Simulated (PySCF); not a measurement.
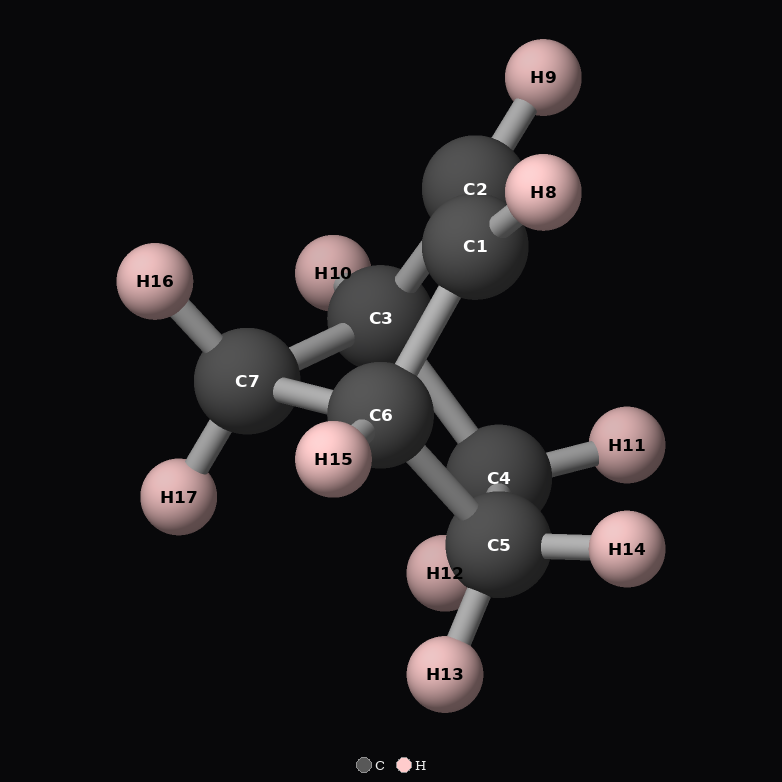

Numbered structure. The computed structure is the end point of a PBE0-D3(BJ)/def2-SVP optimisation. No frequency run is at hand to confirm it as a minimum.

Give these bond angles: C2–C1–C6, C2–C1–H8, C2–C3–C4, C2–C3–C7, C3–C4–C5, C3–C4–H11, C3–C4–H12, C3–C7–H16, C4–C3–C7, C5–C4–H12, C6–C1–H8, C7–C3–H10.

| angle | degrees |
| --- | --- |
| C2–C1–C6 | 107.3 |
| C2–C1–H8 | 127.2 |
| C2–C3–C4 | 106.0 |
| C2–C3–C7 | 100.3 |
| C3–C4–C5 | 102.9 |
| C3–C4–H11 | 111.8 |
| C3–C4–H12 | 110.3 |
| C3–C7–H16 | 112.8 |
| C4–C3–C7 | 100.5 |
| C5–C4–H12 | 111.3 |
| C6–C1–H8 | 125.1 |
| C7–C3–H10 | 117.3 |

Cost: the PBE0-D3(BJ)/def2-SVP geometry optimisation behind this (17 atoms in its input) took 25 s of wall time on one thread (processor not recorded).
